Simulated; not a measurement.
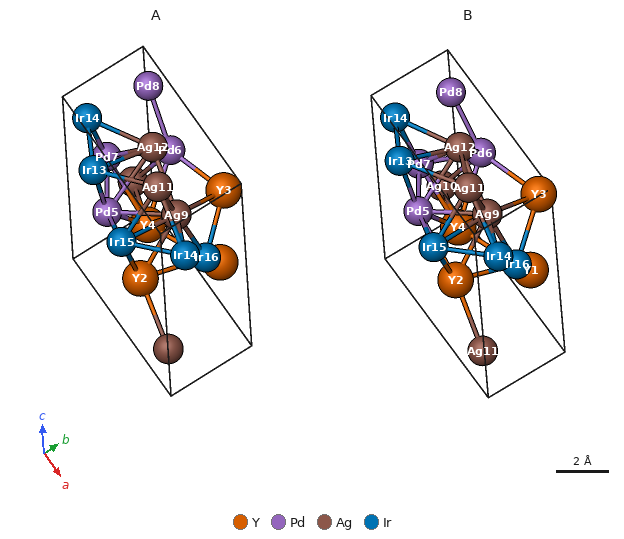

Two geometries of a crystal of YAgIrPd (a generated structure, set up in P1) (coarse preliminary run), drawn at one scale. One is the start of a relaxation, the other its converged end. The picture is a ball-and-stick view of the cell of the calculation, seen slightly off an axis.

These are results of DFT PBEsol, scalar-relativistic, plane waves, PAW, not measurements. (plane-wave cutoff 420 eV; k-point mesh 4 × 3 × 4; occupations gaussian; smearing width 0.1 eV; no spin polarisation; cell and atoms relaxed; force threshold 0.04 eV/Å; at most 25 steps)

### Which one is relaxed?

Structure A is the relaxed one. Case: elements placed on the fcc lattice at random, relaxed further on a centred mesh. After 9 accepted moves (10 points after the start) the energy has fallen by 8.0 meV per atom. Largest force component: 0.19 eV/Å at the start, 0.0095 eV/Å at the end. The pressure goes from 0.24 to 0.02 GPa. At 1 point the geometry stayed and the basis and grid were re-selected for the new cell (energy shift of less than 0.05 meV per atom at most each time). Ir13 moves most relative to the cell: 0.39 Å roughly along [1 0 −1]. Largest moves by element: Ir 0.39 Å, Ag 0.32 Å, Pd 0.29 Å, Y 0.22 Å. Cell: a 7.406 → 7.253 Å (−2.1 %), b 7.759 → 7.922 Å (+2.1 %), c 7.052 → 6.971 Å (−1.1 %), α 101.6° → 99.7°, β 121.7° → 121.5°, γ 109.2° → 110.4°. Volume −0.1 %. Some distances before and after: Pd5–Ag11 3.559 → 2.965 Å, Y2–Ir14 3.757 → 3.249 Å, Y3–Ir13 2.837 → 3.232 Å, Ag11–Ag12 3.084 → 3.436 Å. The space group stays P1 (No. 1). The run took 3 min on 4 threads of Intel(R) Xeon(R) 6975P-C (Granite Rapids) (shared host), peak memory 1.9 GiB.
